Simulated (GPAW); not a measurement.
# 1T-SbSBr monolayer in an electric field, part 2 of 2

Aim: the dipole that a field along the normal induces in 1T-SbSBr monolayer.

GPAW 26.7.0; GPAW, PAW setups; layer in a repeated cell with vacuum, relaxation of atoms and in-plane cell (the session's first sound run).

So far. Step 9 (Field on): The dipole is now 0.0850 e Å, against 0.0080 in the run without a field.

### 10. Field on

Level of this step: GPAW, PAW setups; slab in vacuum (GPAW).

File run.py:

```python
import json
import numpy as np
from ase import Atoms
from gpaw import GPAW, PW
from gpaw.external import ConstantElectricField

slab = Atoms(
    ['Br', 'Sb', 'S'],
    positions=[
        [1.99355, 1.15097, 7.00000],
        [-0.00000, 0.00000, 8.93299],
        [-0.00000, 2.30195, 10.31242]],
    cell=[[3.98708, -0.0, 0.0], [-1.99355, 3.45292, 0.0], [0.0, 0.0, 17.3124]],
    pbc=[True, True, False])

slab.calc = GPAW(mode=PW(400), xc='PBE', kpts={'size': (9, 9, 1), 'gamma': True},
                 occupations={'name': 'fermi-dirac', 'width': 0.05}, nbands='160%',
                 convergence={'density': 1e-05}, maxiter=200,
                 poissonsolver={'dipolelayer': 'xy'},
                 external=ConstantElectricField(0.3, [0, 0, 1]),
                 symmetry={'tolerance': 1e-3}, txt='slab.txt')
result = {}
energy = slab.get_potential_energy()
fermi = slab.calc.get_fermi_level()
v = slab.calc.get_electrostatic_potential().mean((0, 1)) - fermi
n = slab.calc.get_pseudo_density().mean((0, 1))
L = slab.cell[2, 2]
z = np.arange(len(v)) * L / len(v)
low, high = slab.positions[:, 2].min(), slab.positions[:, 2].max()
below, above = np.interp([low - 4.8, high + 4.8], z, v)
slopes = [np.interp(x, z, np.gradient(v, z)) for x in (low - 4.8, high + 4.8)]
eps = np.array([[slab.calc.get_eigenvalues(k, s) for k in range(len(slab.calc.get_ibz_k_points()))]
                for s in range(slab.calc.get_number_of_spins())]) - fermi
top, bottom = eps[eps < 0].max(), eps[eps > 0].min()
dipole = slab.get_dipole_moment()[2]
print(f'energy {energy:.4f} eV, Fermi level {fermi:.4f} eV, dipole {dipole:.5f} e A')
print(f'potential 4.8 A off the faces, from the Fermi level: lower {below:.4f} eV, upper {above:.4f} eV')
print(f'slope of the potential there: lower {slopes[0]:.5f}, upper {slopes[1]:.5f} eV/A')
print(f'nearest levels on the mesh: {top:.4f} and {bottom:.4f} eV')
print('magnetic moment', round(slab.get_magnetic_moment(), 3))
result.update(energy=energy, fermi=fermi, dipole=dipole, below=below, above=above, slopes=slopes, edges=[top, bottom],
              z=z.tolist(), v=v.tolist(), n=n.tolist(), positions=slab.positions.tolist(),
              forces=slab.get_forces(apply_constraint=False).tolist(), moments=slab.get_magnetic_moments().tolist())
json.dump(result, open('result.json', 'w'))
```

Launch:

```console
$ OMP_NUM_THREADS=1 OPENBLAS_NUM_THREADS=1 python run.py
```

The log of the run:

```text
energy -11.1970 eV, Fermi level -1.9847 eV, dipole 0.12338 e A
potential 4.8 A off the faces, from the Fermi level: lower 6.2791 eV, upper 4.6574 eV
slope of the potential there: lower -0.00009, upper 0.00006 eV/A
nearest levels on the mesh: -0.7212 and 0.6217 eV
magnetic moment 0.0
```

The job ended after 93 s (1 thread of Arm Neoverse N1, shared host; peak memory 0.29 GiB).

The electrostatic potential energy of an electron (without an applied field's), less the Fermi level, planar mean by z:

```csv
z (Å),"electrostatic potential energy of an electron (without an applied field's), less the Fermi level, planar mean (eV)"
0,5.47
1,6.28
2,6.28
3,6.28
4,6.28
5,6.20
6,4.52
7,-9.58
8,-0.794
9,-15.2
10,-8.55
11,0.774
12,4.49
13,4.65
14,4.66
15,4.66
16,4.66
17,4.81
```

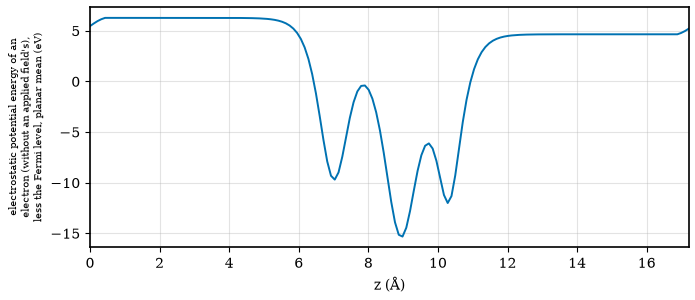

Electrostatic potential energy of an electron (without an applied field's), less the Fermi level, planar mean, plotted against z.

The dipole is now 0.123 e Å, against 0.0080 in the run without a field.

### 11. The series

The members are put on one axis.

This step: induced dipole against applied field (GPAW 26.7.0).

Dipole along the normal against field:

```csv
field (V/Å),dipole along the normal (e·Å)
-0.200,-0.0687
-0.100,-0.0303
-0.050,-0.0110
0.000,0.00800
0.050,0.0274
0.100,0.0466
0.200,0.0850
0.300,0.123
```

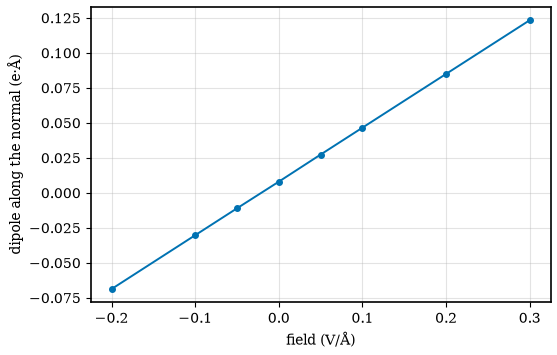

Dipole along the normal, plotted against field.

### 12. A changed run

One more run, with changed settings.

This step: GPAW, PAW setups; slab in vacuum (GPAW 26.7.0).

Changes to run.py since step 10:

```diff
@@ -4,3 +4,2 @@
 from gpaw import GPAW, PW
-from gpaw.external import ConstantElectricField
 
@@ -16,6 +15,5 @@
 slab.calc = GPAW(mode=PW(400), xc='PBE', kpts={'size': (9, 9, 1), 'gamma': True},
-                 occupations={'name': 'fermi-dirac', 'width': 0.05}, nbands='160%',
-                 convergence={'density': 1e-05}, maxiter=200,
+                 occupations={'name': 'fermi-dirac', 'width': 0.05}, nbands='80%',
+                 convergence={'density': 1e-05}, maxiter=75,
                  poissonsolver={'dipolelayer': 'xy'},
-                 external=ConstantElectricField(0.3, [0, 0, 1]),
                  symmetry={'tolerance': 1e-3}, txt='slab.txt')
```

The log of the run:

```text
ValueError: Too few bands!  Electrons: 28.0, bands: 80%
```

It took 1.4 s on 1 thread; peak memory 0.1 GiB.

The input was rejected at the start.

The program's message: “ValueError: Too few bands! Electrons: 28.0, bands: 80%”

The change that led to it: nbands = "80 % of the filled bands".

### 13. Results

| Quantity | Value |
| --- | --- |
| work function, upper and lower face (Fermi level placed in the gap by the smearing) | 5.413 and 5.521 eV |
| ionisation energy from the upper face (highest filled level on the mesh) | 6.14 eV |
| electron affinity from the upper face (lowest empty Kohn-Sham level on the mesh) | 4.78 eV |
| dipole along the normal | 0.00800 e Å |
| induced dipole per field | 0.384 e Å per V/Å |
| out-of-plane polarisability per area, α/(ε0 A) | 5.05 Å |

The field induces 0.384 e Å per V/Å, a polarisable thickness α/(ε0 A) of 5.05 Å beside 3.31 Å between the outermost nuclei. A perfect conductor would give the distance between its two image planes; a dielectric of thickness t gives t(1 - 1/ε). The two faces differ by 0.11 eV, the step that the slab's dipole makes (e p/(ε0 A) gives 0.11 eV), so the dipole layer is needed. The levels nearest the Fermi level on the mesh lie 1.36 eV apart, so the slab is gapped there: the smearing puts the Fermi level inside the gap, and from either face the ionisation energy is the work function plus 0.73 eV. Both are Kohn-Sham levels on the mesh, and semilocal gaps are too small, so the affinity tends to come out too large and the ionisation energy too small. The induced dipole is linear in the field over this range. With elements this heavy, spin-orbit coupling can move band edges by tenths of an eV. The relaxation of atoms and cell ran in a fully periodic cell without the dipole layer, so the atoms of this polar layer felt a small spurious field. The layer's cell and atoms come from the relaxation; spin-orbit coupling and temperature are left out.

[Logs are printed without paths, hosts, clocks, repeated set-up lines and the standing remarks that a program may print on its own settings, such as how far it seeks lower states.]

[Hosts, paths, dates, database ids (printed as entryN), source tags and the programs' standing remarks are cut or masked in the printed files.]
